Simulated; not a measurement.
```xyz
7
charge 1, multiplicity 1
C    -0.9059   -1.6136   -1.0893
C    -0.2792   -1.3461    0.0430
S     0.4495   -1.0513    1.4033
O     1.2982    1.6157    0.4838
H     0.9682    0.6682    0.8882
H     0.8485    1.8717   -0.3394
H     1.2980    2.3464    1.1251
```

Work out the structure from the coordinates.

Formula C₂H₃OS⁺. Judged by distances it falls into 2 fragments: C2S, H3O. The point group is C1. Coordination: 1 C linear; 1 O trigonal pyramidal.

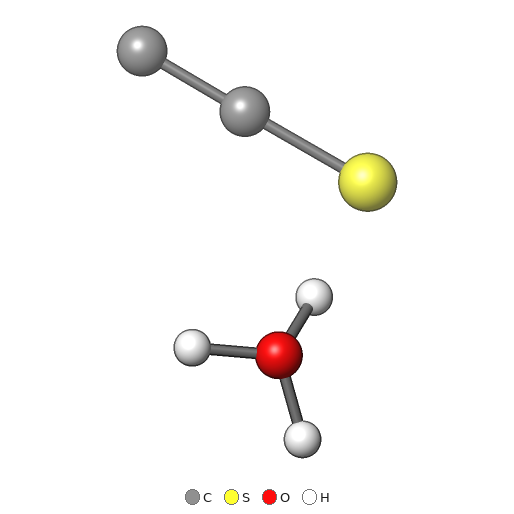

(Drawn from a calculation with the program.)

Timing: the r2SCAN-D4/def2-TZVPP run behind this (7 atoms in its input) took 8.5 s on 2 threads of Intel Xeon Platinum 8175M. The host was shared, so the time is rough. The program was a development build.
